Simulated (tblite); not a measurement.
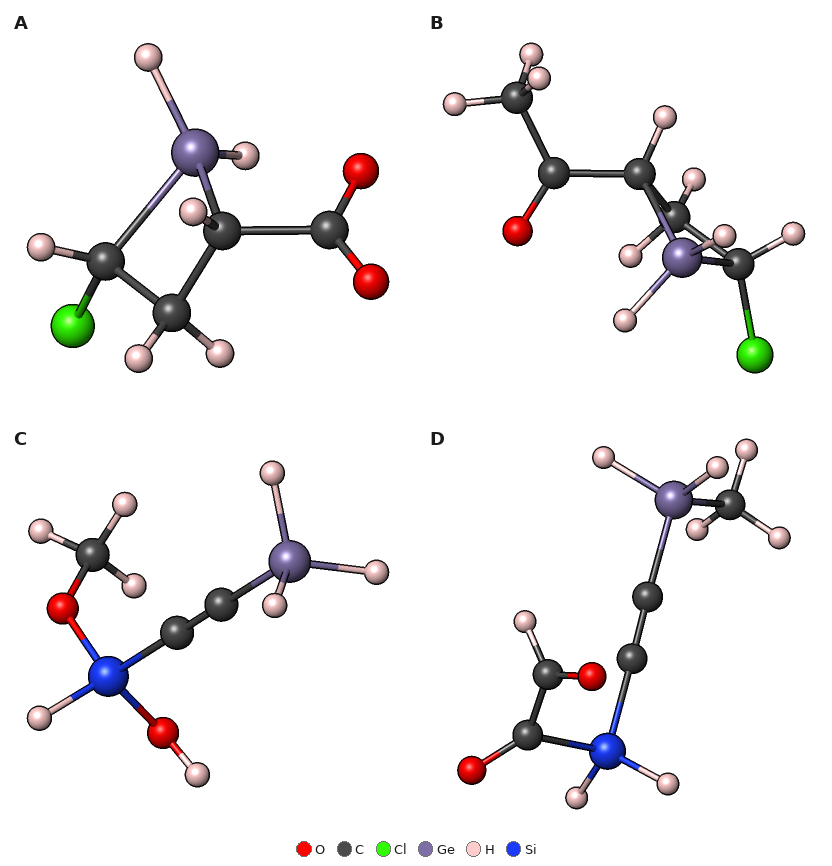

Simulated data, not a measurement (program: tblite).

```xyz
14
charge -1, multiplicity 1
O     3.0370    0.2183   -0.1566
C     1.9712    0.6157    0.2985
O     1.6725    1.7596    0.7289
C     0.7592   -0.3588    0.4236
C     0.0266   -0.8306   -0.8411
C    -1.4166   -0.5486   -0.4195
Cl   -2.5043   -0.2071   -1.7967
Ge   -0.7286    0.8752    0.8905
H     0.9808   -1.1889    1.0968
H     0.3048   -0.1925   -1.6823
H     0.2250   -1.8690   -1.1212
H    -1.8522   -1.4268    0.0645
H    -0.9757    2.2203    0.2627
H    -1.5003    0.9327    2.2298
```

### Which panel shows the molecule in this file?

A. The file holds C4H6ClGeO2(-), `O=C([O-])[C@@H]1C[C@H](Cl)[GeH2]1`.

Run times: 4 timed runs behind this (inputs of 14 to 17 atoms) took 0.53 to 0.8 s of wall time each, on one thread of Arm Neoverse V1. The hosts were shared with other jobs.
